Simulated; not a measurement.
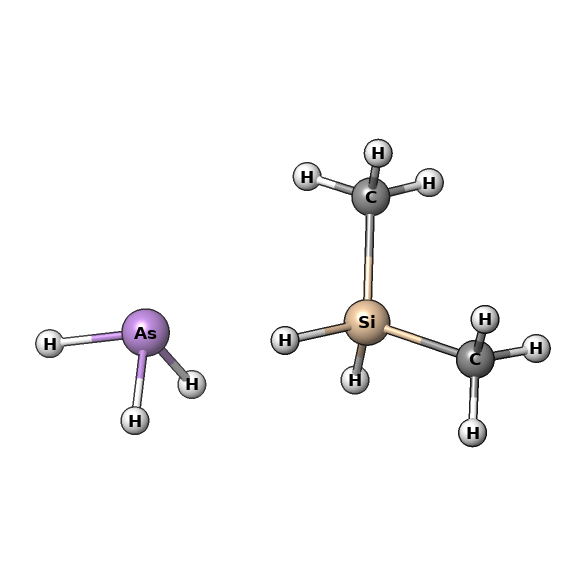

A ball-and-stick model of a molecule.

Computed geometry: PBE0-D4/def2-TZVP optimisation.

Which formula does it have?

C2H11AsSi, 15 atoms: 2 carbon, 11 hydrogen, 1 arsenic and 1 silicon. Judged by distances it falls into 2 fragments: C2H8Si, AsH3.

What is the point group of this geometry?

C1.

Count the bonded pairs by element.

6 C–H, 3 As–H, 2 Si–H, 2 C–Si. Sticks follow a distance rule.

Cost: the PBE0-D4/def2-TZVP run behind this (15 atoms in its input) needed 2.7 min of wall time on 8 threads of Intel Xeon at 2.5 GHz. The host was shared with other jobs. The program was a development build.
